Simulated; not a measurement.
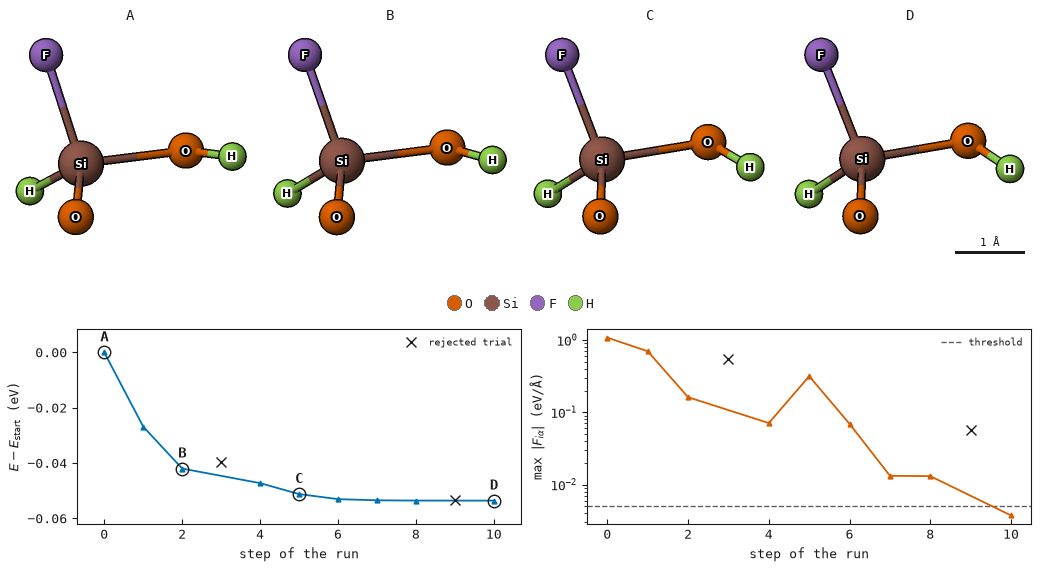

Frames of a relaxation of SiH2O2F (charge −1), marked on the history of the run. A ball-and-stick model, seen from a free direction.

The calculation used RKS PBE0-D4/def2-TZVPD.

The input:
```yaml
crystal:
  periodic: [false, false, false]
  atoms:
    - {symbol: O, position_ang: [0.419410, -1.282340, -1.073450]}
    - {symbol: Si, position_ang: [-0.059350, 0.018040, -0.420390]}
    - {symbol: O, position_ang: [0.456890, 0.303780, 1.157880]}
    - {symbol: F, position_ang: [-1.715950, 0.126930, -0.251830]}
    - {symbol: H, position_ang: [0.204630, 1.343490, -1.004630]}
    - {symbol: H, position_ang: [0.694380, -0.509920, 1.592420]}
basis:
  gaussian: {orbitals: def2-TZVPD}
total_charge: -1
hamiltonian: {xc: pbe0, dispersion: d4}
relax: {f_tol: 0.005, max_steps: 200}
```

Run as
```bash
dft run in.yaml --threads 2 --pin off --events-out ev --progress --plain --max-ram 4352MiB
```

Q: What happens along the run?

A: H6 moves most after the best rigid fit: 0.18 Å. By element the largest moves are H 0.18 Å, O 0.15 Å, F 0.07 Å, Si 0.07 Å. Near-neighbour distances that change, for instance: Si2–H5 1.472 → 1.505 Å, Si2–F4 1.669 → 1.638 Å, O1–Si2 1.532 → 1.549 Å, O3–H6 0.953 → 0.960 Å. Among the angles between lasting bonds that change: Si2–O3–H6 111.0° → 106.2°, O1–Si2–H5 122.6° → 118.0°, O3–Si2–H5 99.4° → 103.8°. Among other motions, groups turn about Si2–O3 by about 25°. Over 8 accepted moves (10 points after the start) the energy falls by 0.054 eV. Largest force component: 1.1 eV/Å at the start, 0.0037 eV/Å at the end. The line search rejected the trial steps at points 3, 9 of the run, counted from 0. From step 0 to 2: H6 moves most (0.05 Å), energy −0.042 eV. From step 2 to 5: H6 moves most (0.11 Å), energy −0.009 eV. From step 5 to 10: H6 moves most (0.03 Å), energy −0.002 eV.

| step | E − E(0), eV | largest force component, eV/Å | note |
| --- | --- | --- | --- |
| 0 | 0.0000 | 1.0780 |  |
| 1 | -0.0268 | 0.6986 |  |
| 2 | -0.0420 | 0.1617 |  |
| 3 | -0.0398 | 0.5433 | rejected |
| 4 | -0.0472 | 0.0709 |  |
| 5 | -0.0512 | 0.3158 |  |
| 6 | -0.0530 | 0.0691 |  |
| 7 | -0.0534 | 0.0132 |  |
| 8 | -0.0535 | 0.0131 |  |
| 9 | -0.0535 | 0.0574 | rejected |
| 10 | -0.0535 | 0.0037 |  |

Run time: the PBE0-D4/def2-TZVPD relaxation behind this (6 atoms in its input) took 34 s (wall time) on 2 threads of Arm Neoverse V2. The host was shared with other jobs. The program was a development build.
